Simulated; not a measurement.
# Gate voltage at the highest density: 2H-MoSTe monolayer

A layer charged from two gates alike needs a voltage that grows with the carrier density; the slope is e over the total capacitance.

**Method.** Plane waves with PAW datasets (the program's set soft_2), PBE-D3(BJ); isolated slab, charged sheets 5 Å from the outer atoms behind model barriers, atoms held, Fermi-Dirac smearing of 0.02585 eV. The voltage is that of the gates (their mean) against the layer's Fermi level, from the uncharged case, which has a gap of 1.15 eV.

| run | added electrons (10¹³ per cm²) | gate voltage (V) |
| --- | --- | --- |
| run 1 | 1.00 | 0.87 |
| run 2 | 3.00 | 1.58 |
| run 3 | 6.00 | 2.61 |
| run 4 | 10.00 | ? |

Q: Estimate the withheld value from the rows shown.

A least-squares line through the 3 rows shown has slope 0.3476 and intercept 0.5280; no row lies more than 0.01 V off it. The capacitance is 1.602/0.3476 = 4.61 µF/cm², against 3.54 µF/cm² for plates 5 Å apart in vacuum on both sides; it is the larger, as where the added charge has its centre outside the outer atoms (not examined here). The intercept is mostly the shift of the Fermi level from inside the gap to the band edge. At 10.00 it gives 0.3476 × 10.00 + 0.5280 = 4.00 V, beyond the rows fitted. Rounding and scatter of the rows alone allow about ±0.025 V there.

The run itself gives 3.95 V: a miss of −0.05 V, or 1.3 % of the value. The capacitance rises a little towards the highest density.

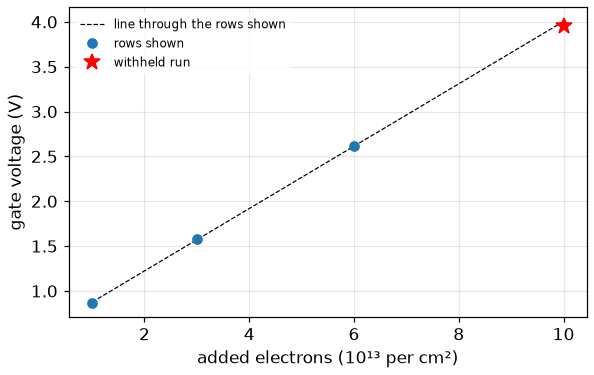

The fit and the withheld run.

**Limits.** The gates are model sheets, not atoms, and low densities sample few k-points. Spin-orbit coupling is left out, which changes the bands of elements this heavy.

Measured cost of this study's runs, whether or not they are used above (PBE-D3(BJ), TeMoS, 3 atoms, cutoff 420 eV), all on 4 threads of Arm Neoverse V1, shared host:

| run | charge | k-mesh | wall time |
| --- | --- | --- | --- |
| cell relaxation | 0 | 12×12×1 | 26 s |
| SCF, bands and DOS | 0 | 48×48×1 | 67 s |
| SCF | -0.009586 | 48×48×1 | 79 s |
| SCF | -0.02876 | 48×48×1 | 78 s |
| SCF | -0.057518 | 48×48×1 | 74 s |
| SCF | -0.095864 | 48×48×1 | 74 s |
| SCF | +0.009586 | 48×48×1 | 83 s |
| SCF | +0.02876 | 48×48×1 | 82 s |
| SCF, bands and DOS | +0.057518 | 48×48×1 | 90 s |
| SCF, bands and DOS | +0.095864 | 48×48×1 | 84 s |
